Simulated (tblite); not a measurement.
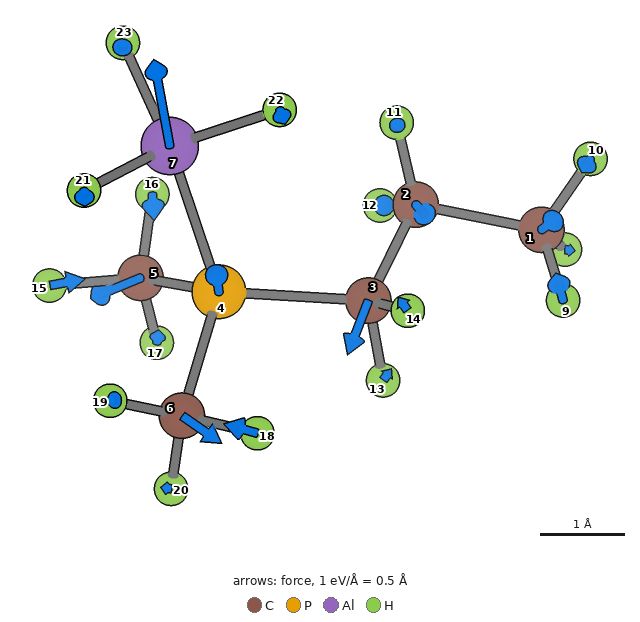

Starting geometry of C5H16AlP with the computed forces as blue arrows. The picture is a ball-and-stick view, seen at a tilt.

All numbers below come from GFN2-xTB geometry optimisation, gas phase in tblite 0.8.0. 

**Is this structure relaxed? If not, where do the atoms go?**

It isn't relaxed: the largest force vector, on the Al atom, is 3.15 eV/Å. The final displacements have little in common with the starting forces (cosine between the two patterns 0.19). The largest move after the best rigid fit is that of an H atom, 1.04 Å. Largest moves by element: H 1.04 Å, Al 0.55 Å, C 0.27 Å, P 0.24 Å. Near-neighbour distances that change, for instance: Al–P 2.298 → 2.491 Å, C–P 1.775 → 1.833 Å, Al–H 1.609 → 1.567 Å, C–H 1.125 → 1.088 Å. Bond angles that change, for instance: C–P–Al 104.1° → 128.4°, P–Al–H 113.5° → 95.7°, H–Al–H 105.5° → 118.9°. Among other motions, groups turn about C–C by about 55°, C–P by about 25°. The energy falls by 114.0 kJ/mol in 148 geometry steps.
